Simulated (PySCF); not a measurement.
# C8H11BNP: what the fields show

```csv
atom,x (Å),y (Å),z (Å)
C,-0.2797,-2.8689,-0.5777
C,-0.3293,-1.6793,-0.4040
P,-0.4774,0.0732,-0.3362
B,-1.2024,0.9828,-1.8742
C,-1.0969,2.4281,-1.3197
N,-0.9945,3.4801,-0.8670
C,-1.3890,0.3774,1.1929
C,-2.0131,-0.5477,1.9039
C,1.2022,0.6294,0.0965
C,2.0811,-0.2058,0.9804
C,2.3869,-0.0923,-0.4774
H,-0.2205,-3.9125,-0.6949
H,-0.4694,0.7858,-2.7907
H,-2.3263,0.6237,-2.0264
H,-1.4316,1.4285,1.4567
H,-2.5760,-0.2993,2.7893
H,-1.9842,-1.5899,1.6266
H,1.2570,1.7104,0.1784
H,2.7219,0.3024,1.6851
H,1.6902,-1.1453,1.3446
H,3.2386,0.4949,-0.7863
H,2.2019,-0.9561,-1.1007
```

Geometry: GFN2-xTB.

All numbers below come from PBE0/pcSseg-1, SCF density, gas phase, non-relativistic (PySCF).

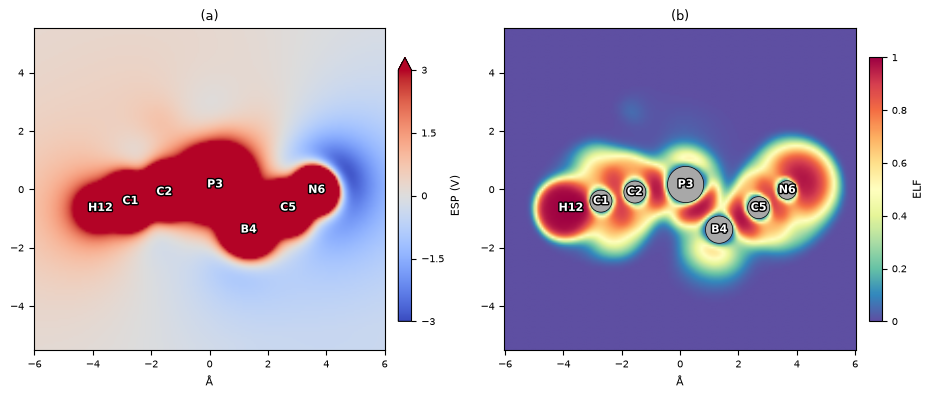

Figure 1. (a) molecular electrostatic potential; (b) ELF on the plane of atoms C2, P3 and B4. Grey discs cover the atomic cores in the ELF map.

**Describe what can be read from this map.**

The plane passes through C, P, B, N and H nuclei. C–N (1.15 Å): the ELF peaks at about 0.90 between the atoms (a multiple bond). C–C (1.20 Å): the ELF peaks at about 0.85 between the atoms (a short, multiple covalent bond). C–B (1.55 Å): the ELF peaks at about 0.95 between the atoms: a covalent bond. C–P (1.76 Å): the ELF peaks at about 0.95 between the atoms, as expected for a shared electron pair. B–P (1.93 Å): the ELF peaks at about 0.95 between the atoms: localised, covalent bonding. The ELF also peaks beside N6, away from the bonds: lone-pair regions. In this plane, outside the dense part of the molecule, the potential is most negative (−2.8 V) near N6.

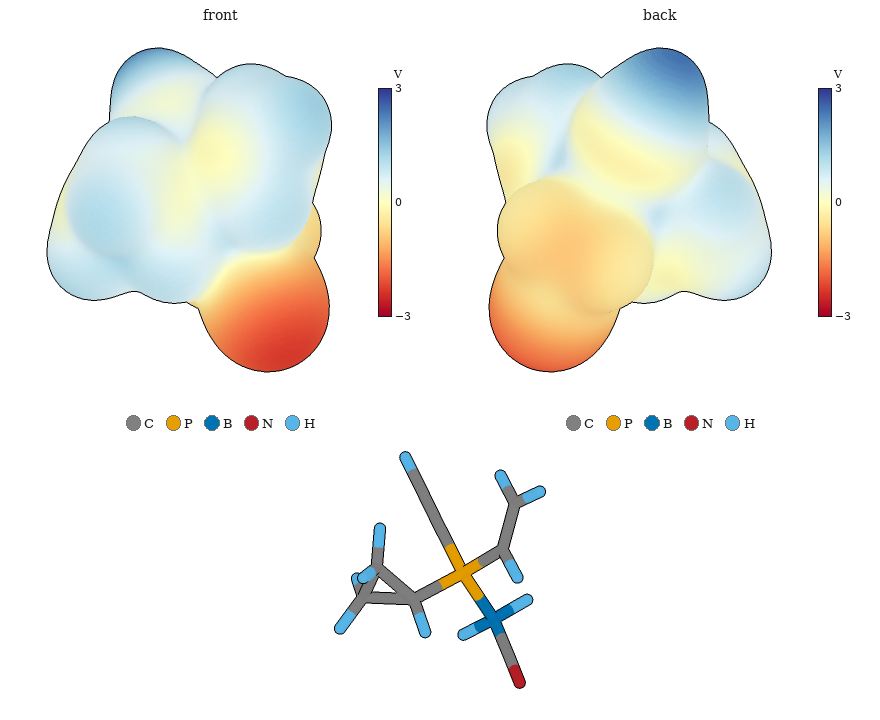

Figure 2. The molecular electrostatic potential painted on the density surface at 0.002 e/bohr³, seen from the front and from behind; red is negative and blue positive. The bare structure is drawn below in the same view.

**Which sites attract a positive test charge, and which a negative one?**

A positive charge is drawn to the negative regions and a negative charge to the positive ones. The most negative region (about −2.3 V) lies over N6, the most positive (about +2.3 V) over H12. N6 is a likely acceptor of a hydrogen bond.

**How polar is the molecule by this calculation?**

Its dipole moment is 7.68 D.

The PBE0/pcSseg-1 NMR shielding run behind this (22 atoms in its input) took 3.8 min of wall time on one thread (processor not recorded).
